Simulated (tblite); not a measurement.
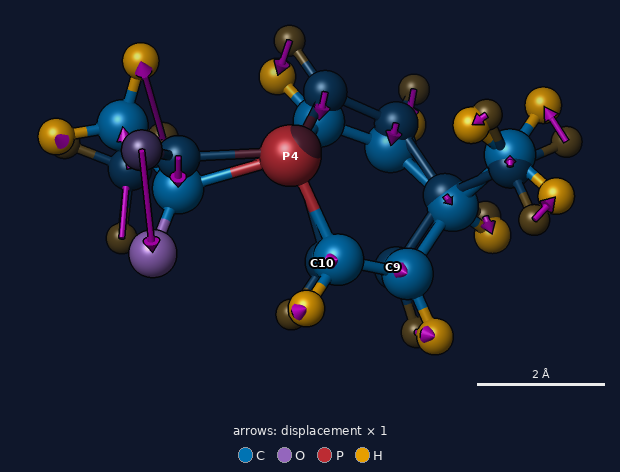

A relaxation of C$_{8}$H$_{11}$OP. The starting structure is drawn faded, the final one solid; purple arrows show the displacements, at their true length. The two geometries are superimposed by the best rigid fit.

Style: ball-and-stick. Shown from a free direction.

All numbers below come from tblite 0.8.0, GFN2-xTB geometry optimisation, gas phase. 

**What happened in the run?**

After 207 geometry steps the energy has fallen by 88.4 kJ/mol. The largest move after the best rigid fit is that of the O atom, 1.94 Å. Largest moves by element: O 1.94 Å, H 1.82 Å, C 0.71 Å, P 0.11 Å. Near-neighbour distances that change, for instance: C–P 1.872 → 1.811 Å, C–H 1.135 → 1.088 Å, C–P 1.850 → 1.806 Å, C–C 1.461 → 1.503 Å. Bond angles that change, for instance: C–P–C 109.5° → 100.9°, P–C–C 112.9° → 121.0°, P–C–C 114.3° → 121.5°. Among other motions, torsion angles change about C–P by about 80°, C–C by about 25°.
